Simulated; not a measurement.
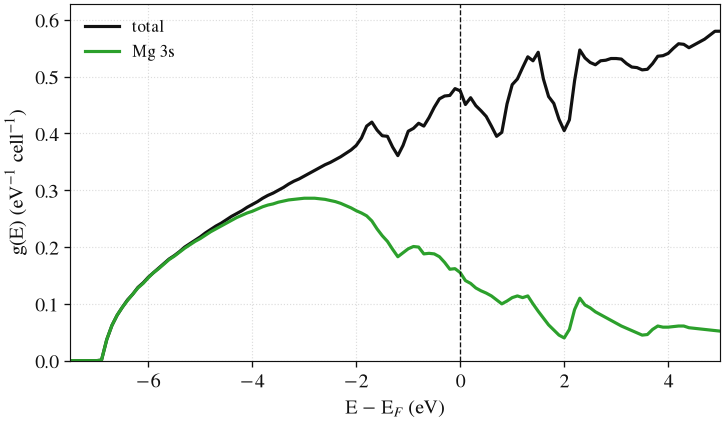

Density of states. Energies are counted from the Fermi level. The partial curves are projected on Löwdin-orthogonalised atomic shells; they sum to less than the total at higher energies, where shells without a projector contribute.

Structure: Mg, space group Fm-3m, 1 atom in the cell, fcc type.

DFT PBE, spin-orbit coupling, plane waves, PAW, 16×16×16 k mesh, 600 eV cutoff, Gaussian smearing of 0.05 eV.

What is the density of states at the Fermi level?

It is a metal. The density of states at the Fermi level is about 0.47 per eV and cell (mean within 0.25 eV).

The PBE single point with spin-orbit coupling behind this took 22 s of wall time on 4 threads (processor not recorded). The program was a development build.
